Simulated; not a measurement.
# Ge₂Sb₂Pb: geometry relaxation (part 1 of 3)

Ge₂Sb₂Pb (10 atoms in the cell), computed with DFT, PBEsol, plane waves, PAW, no spin polarisation.

The structure was built on a prototype by a generator; it need not be a known phase. Figures and captions count atoms from 1; the log counts them from 0 in places.

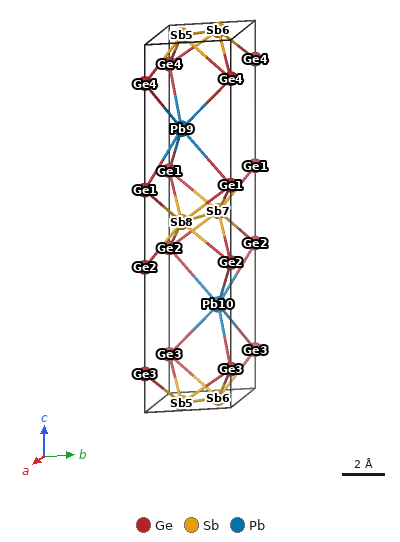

Figure 1. The structure as given in the input (ball-and-stick view of the cell of the calculation, seen slightly off an axis; atoms are numbered from 1 in the order of the input). An atom can appear more than once, as a periodic image.

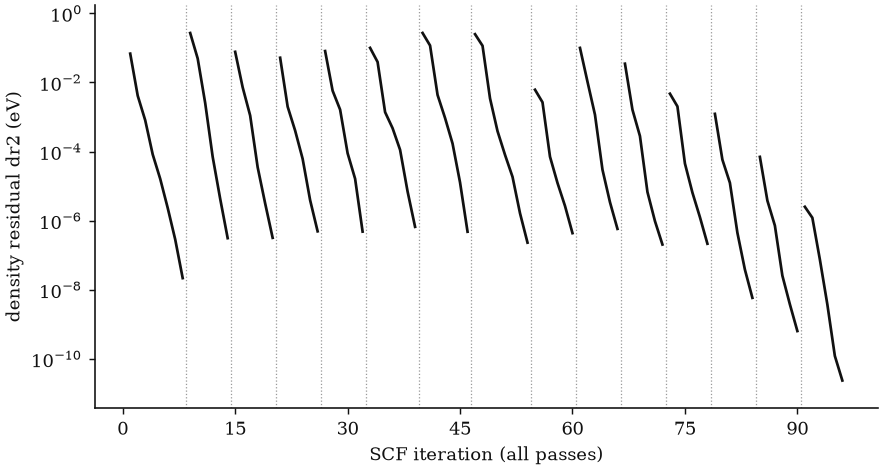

Figure 2. Convergence of the self-consistent field: density residual dr2 against the SCF iteration. The dotted lines part the SCF passes of the relaxation: geometry steps, rejected trials and re-solves on a re-selected basis. The 15 passes take 6 to 8 iterations each, 96 in all.

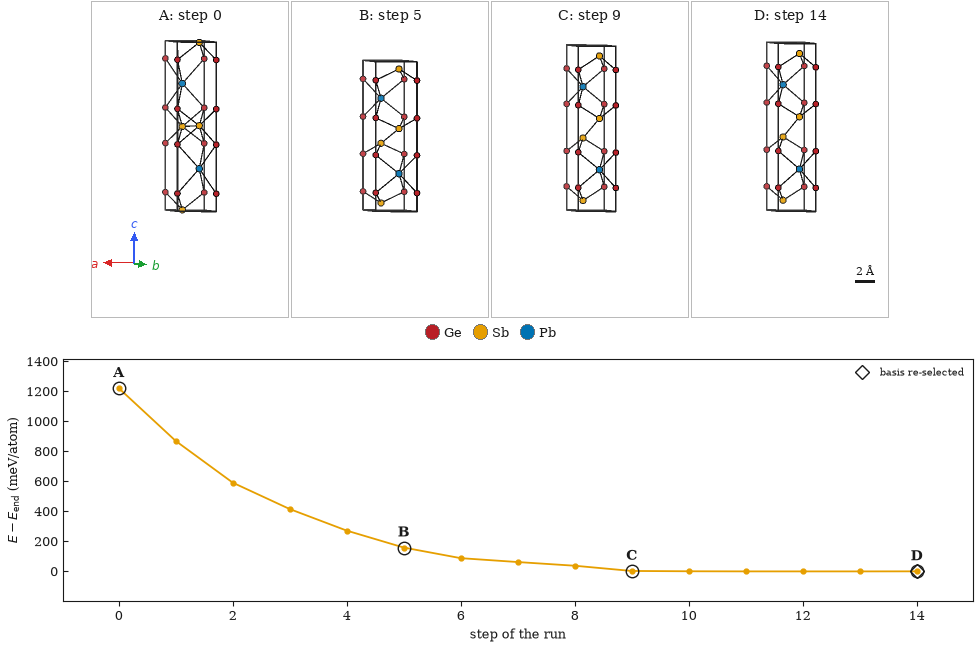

Figure 3. Frames of the relaxation (ball-and-stick view of the cell of the calculation, seen at an oblique angle) above the curves, on which the letters mark them (the first geometry is step 0 here and step 1 in the log).

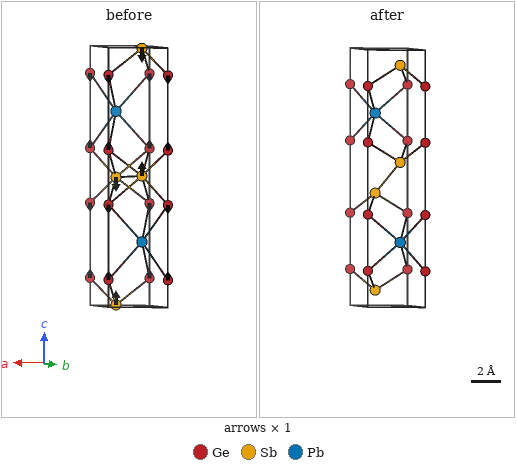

Figure 4. Before (left) and after (right) the relaxation, at one scale (ball-and-stick view of the cell of the calculation, seen at an oblique angle). The black arrows give the displacements (without the part carried along by the change of the cell), at true length. The largest moves relative to the cell, 1.02 Å, are those of Sb5, Sb6, Sb7 and Sb8. By element the largest moves are Sb 1.02 Å, Ge 0.63 Å. Pb stays in place. Cell: a = b 4.220 → 4.076 Å (−3.4 %), c 18.006 → 17.844 Å (−0.9 %). Volume −7.5 %. Among the contacts that change: Ge1–Sb8 3.129 → 4.302 Å, Sb5–Sb6 2.441 → 3.213 Å, Ge1–Pb9 3.570 → 3.059 Å, Ge1–Sb7 3.042 → 2.745 Å. Among the angles that change: Sb8–Sb7–Sb8 119.7° → 78.7°, Ge1–Sb7–Sb8 68.6° → 92.1°, Ge1–Sb7–Sb8 146.6° → 168.1°. The space group stays P6_3/mmc (No. 194). After 13 geometry steps the energy has fallen by 1222 meV per atom. Largest force component: 1.3 eV/Å at the start, 0.0012 eV/Å at the end. Pressure: 14.72 GPa at the start and 0.00 GPa at the end. A last SCF at the same geometry on a re-selected plane-wave basis shifts the energy by +0.4 meV per atom. (Atoms are counted from 1 in the order of the input.)

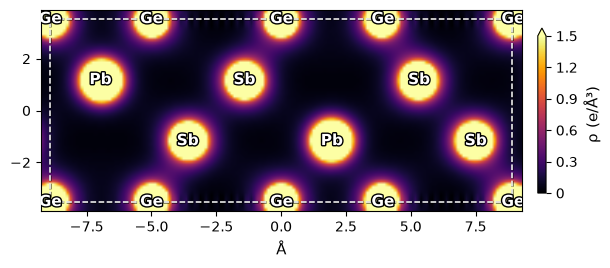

Figure 5. Valence charge density (pseudo) on the (110) plane of the conventional cell. The section cuts through Ge, Sb and Pb sites. Ge–Sb (2.75 Å): ρ at the midpoint is about 0.37 e/Å³. Ge–Pb (3.06 Å): the density is about 0.21 e/Å³ at the midpoint. The density dies away to nearly zero in the voids. The fields are those of the smooth PAW valence density.

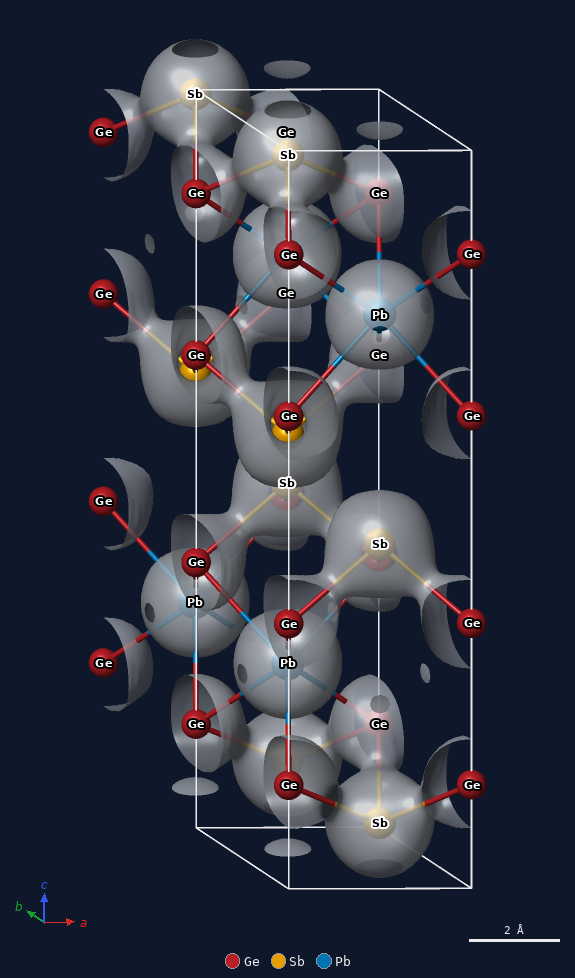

Figure 6. Isosurface of the valence pseudo-density at 0.3 e/Å³ (grey), seen at an oblique angle. Sticks mark near contacts. The outline is the cell set on symmetry axes. At this value the density is joined into sheets; it holds about 85 % of the electrons treated as valence (semicore included). It is pinched off along the Ge–Pb (3.06 Å) contacts. On the grid the lowest density along these lines, outside the cores, is 0.36 e/Å³ (Ge–Sb, 2.75 Å) and 0.2 e/Å³ (Ge–Pb, 3.06 Å).

These pictures come from the run below.

### The input
```yaml
crystal:
  lattice:
    - [4.22021201, 0.0, 0.0]
    - [-2.11010601, 3.65481081, 0.0]
    - [0.0, 0.0, 18.00558151]
  atoms:
    - { symbol: Ge, position: [0.0, 0.0, 0.60509553] }
    - { symbol: Ge, position: [0.0, 0.0, 0.39490447] }
    - { symbol: Ge, position: [0.0, 0.0, 0.10509553] }
    - { symbol: Ge, position: [0.0, 0.0, 0.89490447] }
    - { symbol: Sb, position: [0.66666667, 0.33333333, 0.00396042] }
    - { symbol: Sb, position: [0.33333333, 0.66666667, 0.99603958] }
    - { symbol: Sb, position: [0.33333333, 0.66666667, 0.50396042] }
    - { symbol: Sb, position: [0.66666667, 0.33333333, 0.49603958] }
    - { symbol: Pb, position: [0.66666667, 0.33333333, 0.75] }
    - { symbol: Pb, position: [0.33333333, 0.66666667, 0.25] }
kpoints:
  mp_grid: { grid: [6, 6, 2] }
hamiltonian:
  xc: pbesol
scf:
  occupations: { method: fermi_dirac, width: 0.03 }
relax:
  f_tol: 0.01
  cell: {}
  max_steps: 120
output:
  write_density: true
  write_potential: true
  elf: true
  volumetric_format: npy
```

Launched with:
```bash
dft run input.yaml --threads 4 --pin off --max-ram 4608MiB --backend cpu --events-out ev --progress --plain --runs-dir out
```

### The program's output
```
Engine: dft, aarch64-unknown-linux-gnu
Pseudopotentials: kind: paw
Pseudopotential: Ge, paw, valence charge 14, recommended cutoff 420 eV (normal), Ge.paw
Pseudopotential: Sb, paw, valence charge 15, recommended cutoff 420 eV (normal), Sb.paw
Pseudopotential: Pb, paw, valence charge 14, recommended cutoff 420 eV (normal), Pb.paw
Functional definition: PBEsol
  exchange = pbesol_x
  correlation = pbesol_c
Crystal: 10 atoms, lattice volume = 277.719 Å³
Basis set: ecut = 420 eV, 5407 PW (Γ), exchange–correlation on 60×60×250 points (8 copies of the dense FFT grid, shifted against one another)
Bands: 87, of which v1, the nominal top of the filled ones, is band 72 counted from 1 (71 counted from 0)
Symmetry: 24 space group operations
Space group: P63/mmc (ITA 194), of the structure as read, at distance tolerance 6.5e-5 Å
k-points: 14 of 72
Non-local potential: Ge, projectors of the file, l = 0: 2, l = 1: 2, l = 2: 3, l = 3: 1
Non-local potential: Sb, projectors of the file, l = 0: 2, l = 1: 2, l = 2: 2, l = 3: 2
Non-local potential: Pb, projectors of the file, l = 0: 2, l = 1: 2, l = 2: 2, l = 3: 2
PAW form: soft (Blöchl's): semilocal exchange-correlation on the pseudo side does not see the compensation charge
PAW frozen core: Ge, regenerated for the run's functional, and the local potential with it (the file was generated under x = pbe(κ = 0.804, μ = 0.2195149727645171), c = pbe(β = 0.06672455060314922))
PAW frozen core: Sb, regenerated for the run's functional, and the local potential with it (the file was generated under x = pbe(κ = 0.804, μ = 0.2195149727645171), c = pbe(β = 0.06672455060314922))
PAW frozen core: Pb, regenerated for the run's functional, and the local potential with it (the file was generated under x = pbe(κ = 0.804, μ = 0.2195149727645171), c = pbe(β = 0.06672455060314922))
PAW one-centre angular grid: Ge, 590 points (default); XC on 64 Gauss nodes
PAW one-centre angular grid: Sb, 590 points (default); XC on 64 Gauss nodes
PAW one-centre angular grid: Pb, 590 points (default); XC on 64 Gauss nodes
Initial density: superposition of atomic densities (neutral atoms: chi_scale 0, normalization atom), corrected by the library's trained network
Initial wavefunctions: pseudopotential atomic-orbital guess
Functional: x = pbesol(κ = 0.804, μ = 0.12345679012345678), c = pbesol(β = 0.046)
SCF iter   1: F=—  HF=-66142.978980 eV  |F-HF|=—  |Δ(HF+E_count)|=         —  Δρ=3.93e-3  dr2=6.81e-2  ethr=1.77e-3  ⟨swp⟩=6.6  Hψ=4781  notcnv=0  defer=8
preconditioner: auto → LDOS  [metal: Δε(μ)=0.069 eV  Ē_g=11.524 eV  σ=0.030 eV  W_gap=0.49  n_scr=68 (ndim 8)  ℏωp=17.8 eV  f_vac=0.014  D(μ)=6.19/eV (n_scr^D=40)  β→1.0]
SCF iter   2: F=—  HF=-66142.966324 eV  |F-HF|=—  |Δ(HF+E_count)|=   1.27e-2  Δρ=1.42e-3  dr2=4.12e-3  ethr=4.73e-5  ⟨swp⟩=2.1  Hψ=2262  notcnv=0  defer=92
preconditioner: auto → Kerker (q_TF=auto, 2.445 Å⁻¹)  [metal: Δε(μ)=0.025 eV  Ē_g=11.531 eV  σ=0.030 eV  W_gap=0.20  n_scr=68 (ndim 8)  ℏωp=17.8 eV  f_vac=0.009  D(μ)=7.90/eV (n_scr^D=66)  β→0.5]
SCF iter   3: F=—  HF=-66142.963482 eV  |F-HF|=—  |Δ(HF+E_count)|=   2.84e-3  Δρ=3.97e-4  dr2=8.03e-4  ethr=2.86e-6  ⟨swp⟩=2.0  Hψ=2137  notcnv=0  defer=92
SCF iter   4: F=—  HF=-66142.963301 eV  |F-HF|=—  |Δ(HF+E_count)|=   1.81e-4  Δρ=1.42e-4  dr2=8.23e-5  ethr=5.58e-7  ⟨swp⟩=2.0  Hψ=1857  notcnv=0  defer=92
SCF iter   5: F=—  HF=-66142.963035 eV  |F-HF|=—  |Δ(HF+E_count)|=   2.67e-4  Δρ=5.89e-5  dr2=1.62e-5  ethr=5.72e-8  ⟨swp⟩=2.6  Hψ=1684  notcnv=0  defer=92
SCF iter   6: F=—  HF=-66142.963035 eV  |F-HF|=—  |Δ(HF+E_count)|=   5.92e-7  Δρ=1.65e-5  dr2=2.33e-6  ethr=1.12e-8  ⟨swp⟩=2.0  Hψ=1377  notcnv=0  defer=92
SCF iter   7: F=—  HF=-66142.963035 eV  |F-HF|=—  |Δ(HF+E_count)|=   1.04e-7  Δρ=6.07e-6  dr2=2.86e-7  ethr=1.62e-9  ⟨swp⟩=2.4  Hψ=1744  notcnv=0  defer=92
SCF iter   8: F=-66142.963035 eV  HF=-66142.963035 eV  |F-HF|=9.60e-9  |Δ(HF+E_count)|=   9.33e-9  Δρ=1.78e-6  dr2=2.16e-8  ethr=6.94e-11  ⟨swp⟩=8.1  Hψ=7147  notcnv=0
SCF 1 converged in 8 iterations: F = -66142.963035 eV  dr2 = 2.16e-8
  greatest PAW one-centre occupation: 0.998 electrons in one spin orbital (limit 2), on the Ge atom at site 1 (counted from 0), in its partial waves of l = 2
relax step   1: F+E_penalty+E_count = -66142.96303515 eV  Δ(F+E_penalty+E_count) = +0.000e0 eV  max|allowed force component| = 1.327e0 eV/Å  Δτ_max = 0.0000 Å  P = +14.720 GPa  Ω = 277.719 Å³  (8 SCF iters, dr2 threshold 1.00e-7 eV, accepted)
Crystal: 10 atoms, lattice volume = 300.722 Å³
Basis set: ecut = 420 eV, 5909 PW (Γ), exchange–correlation on 60×60×250 points (8 copies of the dense FFT grid, shifted against one another)
Initial density: handed on by an earlier stage of this run
Initial wavefunctions: those handed on with the density
iter 1 solved again at ethr=1.86e-4 eV; its pass at ethr=3.10e-3 eV (dr2=2.69e-1 eV) is discarded
SCF iter   1: F=—  HF=-66146.518470 eV  |F-HF|=—  |Δ(HF+E_count)|=         —  Δρ=3.75e-3  dr2=2.69e-1  ethr=1.86e-4  ⟨swp⟩=2.8  Hψ=6680  notcnv=0
preconditioner: auto → LDOS  [metal: Δε(μ)=0.073 eV  Ē_g=11.266 eV  σ=0.030 eV  W_gap=0.45  n_scr=66 (ndim 8)  ℏωp=17.1 eV  f_vac=0.018  D(μ)=5.25/eV (n_scr^D=28)  β→1.0]
SCF iter   2: F=—  HF=-66146.495448 eV  |F-HF|=—  |Δ(HF+E_count)|=   2.30e-2  Δρ=2.01e-3  dr2=4.93e-2  ethr=1.86e-4  ⟨swp⟩=3.8  Hψ=1836  notcnv=0
SCF iter   3: F=—  HF=-66146.486504 eV  |F-HF|=—  |Δ(HF+E_count)|=   8.94e-3  Δρ=6.00e-4  dr2=2.54e-3  ethr=3.43e-5  ⟨swp⟩=3.6  Hψ=2509  notcnv=0  defer=53
SCF iter   4: F=—  HF=-66146.485954 eV  |F-HF|=—  |Δ(HF+E_count)|=   5.51e-4  Δρ=1.10e-4  dr2=7.02e-5  ethr=1.77e-6  ⟨swp⟩=2.0  Hψ=2127  notcnv=0  defer=53
SCF iter   5: F=—  HF=-66146.485607 eV  |F-HF|=—  |Δ(HF+E_count)|=   3.47e-4  Δρ=3.51e-5  dr2=4.29e-6  ethr=4.87e-8  ⟨swp⟩=2.0  Hψ=2160  notcnv=0  defer=53
SCF iter   6: F=-66146.485607 eV  HF=-66146.485607 eV  |F-HF|=8.45e-8  |Δ(HF+E_count)|=   4.52e-7  Δρ=9.11e-6  dr2=3.10e-7  ethr=6.94e-10  ⟨swp⟩=10.2  Hψ=8583  notcnv=0
SCF 2 converged in 6 iterations: F = -66146.485607 eV  dr2 = 3.10e-7
[... from here on the iterations of each SCF are left out, up to the last one ...]
relax step   2: F+E_penalty+E_count = -66146.48560707 eV  Δ(F+E_penalty+E_count) = -3.523e0 eV  max|allowed force component| = 1.529e0 eV/Å  Δτ_max = 0.0577 Å  P = +5.197 GPa  Ω = 300.722 Å³  energy of the carried Pulay correction = -4.738e-3 eV  (6 SCF iters, dr2 threshold 1.00e-6 eV, accepted)
Crystal: 10 atoms, lattice volume = 308.612 Å³
Basis set: ecut = 420 eV, 6123 PW (Γ), exchange–correlation on 60×60×250 points (8 copies of the dense FFT grid, shifted against one another)
preconditioner: auto → LDOS  [metal: Δε(μ)=0.062 eV  Ē_g=11.107 eV  σ=0.030 eV  W_gap=0.43  n_scr=66 (ndim 8)  ℏωp=16.9 eV  f_vac=0.022  D(μ)=5.35/eV (n_scr^D=38)  β→1.0]
SCF 3 converged in 6 iterations: F = -66149.264474 eV  dr2 = 3.17e-7
relax step   3: F+E_penalty+E_count = -66149.26447422 eV  Δ(F+E_penalty+E_count) = -2.779e0 eV  max|allowed force component| = 1.982e0 eV/Å  Δτ_max = 0.1951 Å  P = -0.315 GPa  Ω = 308.612 Å³  energy of the carried Pulay correction = -6.278e-3 eV  (6 SCF iters, dr2 threshold 1.00e-6 eV, accepted)
Crystal: 10 atoms, lattice volume = 301.737 Å³
Basis set: ecut = 420 eV, 5977 PW (Γ), exchange–correlation on 60×60×250 points (8 copies of the dense FFT grid, shifted against one another)
preconditioner: auto → LDOS  [metal: Δε(μ)=0.050 eV  Ē_g=11.191 eV  σ=0.030 eV  W_gap=0.35  n_scr=66 (ndim 8)  ℏωp=17.1 eV  f_vac=0.020  D(μ)=7.10/eV (n_scr^D=52)  β→1.0]
SCF 4 converged in 6 iterations: F = -66151.024676 eV  dr2 = 4.89e-7
relax step   4: F+E_penalty+E_count = -66151.02467567 eV  Δ(F+E_penalty+E_count) = -1.760e0 eV  max|allowed force component| = 1.776e0 eV/Å  Δτ_max = 0.2000 Å  P = -2.020 GPa  Ω = 301.737 Å³  energy of the carried Pulay correction = -4.939e-3 eV  (6 SCF iters, dr2 threshold 1.00e-6 eV, accepted)
Crystal: 10 atoms, lattice volume = 291.391 Å³
Basis set: ecut = 420 eV, 5725 PW (Γ), exchange–correlation on 60×60×250 points (8 copies of the dense FFT grid, shifted against one another)
preconditioner: auto → LDOS  [insulator: Δε(μ)=0.180 eV  Ē_g=11.284 eV  σ=0.030 eV  W_gap=0.66  n_scr=66 (ndim 8)  ℏωp=17.4 eV  f_vac=0.014  D(μ)=6.66/eV (n_scr^D=52)  ε∞_Penn≈3.4  β→1.0]
SCF 5 converged in 6 iterations: F = -66152.462286 eV  dr2 = 4.80e-7
relax step   5: F+E_penalty+E_count = -66152.46228642 eV  Δ(F+E_penalty+E_count) = -1.438e0 eV  max|allowed force component| = 1.279e0 eV/Å  Δτ_max = 0.1966 Å  P = -2.840 GPa  Ω = 291.391 Å³  energy of the carried Pulay correction = -2.862e-3 eV  (6 SCF iters, dr2 threshold 1.00e-6 eV, accepted)
Crystal: 10 atoms, lattice volume = 277.139 Å³
Basis set: ecut = 420 eV, 5435 PW (Γ), exchange–correlation on 60×60×250 points (8 copies of the dense FFT grid, shifted against one another)
preconditioner: auto → Kerker (q_TF=auto, 2.446 Å⁻¹)  [metal: Δε(μ)=0.065 eV  Ē_g=11.482 eV  σ=0.030 eV  W_gap=0.42  n_scr=66 (ndim 8)  ℏωp=17.8 eV  f_vac=0.007  D(μ)=4.48/eV (n_scr^D=26)]
SCF 6 converged in 7 iterations: F = -66153.590759 eV  dr2 = 6.60e-7
relax step   6: F+E_penalty+E_count = -66153.59075944 eV  Δ(F+E_penalty+E_count) = -1.128e0 eV  max|allowed force component| = 6.544e-1 eV/Å  Δτ_max = 0.1950 Å  P = -2.208 GPa  Ω = 277.139 Å³  energy of the carried Pulay correction = +1.247e-4 eV  (7 SCF iters, dr2 threshold 1.00e-6 eV, accepted)
```

The PBEsol relaxation behind this (10 atoms in its input) took 83 s of wall time on 4 threads of Arm Neoverse V1, with a peak memory of 1 GiB. The host was shared with other jobs. The program was a development build.
